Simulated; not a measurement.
## Ligand exchange: C2H6AlBr + C4H10S → C2H7AlS + C4H9Br

Gas-phase species: C2H6AlBr `C[CH2][AlH][Br]`, singlet; C4H10S (1-butanethiol) `CCCCS`, singlet; C2H7AlS `C[CH2][AlH][SH]`, singlet; C4H9Br (1-bromobutane) `CCCCBr`, singlet. The partners trade Br for SH: Al–Br and C–SH bonds give way to Al–SH and C–Br.

Shapes, held fixed at every level: PBE0-D4/def2-TZVP. Flexible molecules stand in one conformer, not always the lowest. Programs: an electronic-structure code. The zero-point and thermal change to 298 K, harmonic and unscaled (PBE0-D4/def2-TZVP), is -1.1 kJ/mol.

```
              level                    kind  ΔH(298 K) (kJ/mol)  less CCSD(T)/def2-TZVPP
      HF/def2-TZVPP            Hartree–Fock               +58.7                    +14.5
B3LYP-D4/def2-TZVPP           global hybrid               +44.6                     +0.4
 PBE0-D4/def2-TZVPP           global hybrid               +45.9                     +1.7
 wB97M-V/def2-TZVPP  range-separated hybrid               +48.0                     +3.8
 wB97X-V/def2-TZVPP  range-separated hybrid               +48.2                     +4.0
  B2PLYP/def2-TZVPP           double hybrid               +46.7                     +2.5
   CCSD(T)/def2-SVP   coupled cluster or CI               +53.5                     +9.3
 CCSD(T)/def2-TZVPP   coupled cluster or CI               +44.2                      0.0
```

The highest level, CCSD(T)/def2-TZVPP, gives ΔH(298 K) = +44.2 kJ/mol; the levels span +44.2 to +58.7. The column of differences is taken from that level and isn't an error. No measured value is set beside it here. Relativity is left out for Br. Outer-core shells of Br are correlated, in sets that cover them unevenly.

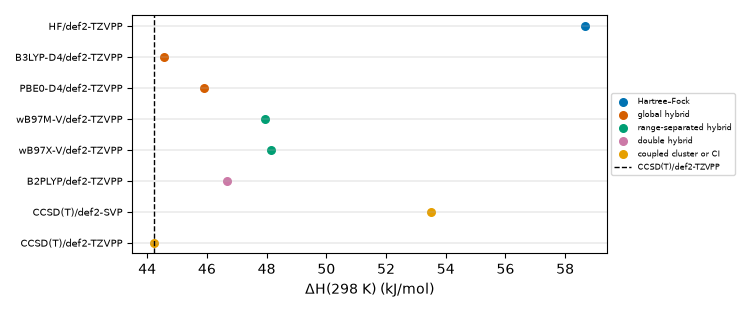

The values of the table, level by level.

Run times: 32 timed runs behind this (inputs of 10 to 15 atoms) took 1.6 s to 18 min of wall time each (median 10 s), on 2 to 4 threads of AMD EPYC 7R13 or Arm Neoverse V1 (where recorded), plus one NVIDIA H100 GPU for 8 of the runs. Some hosts and some GPUs were shared, and the program was a development build.
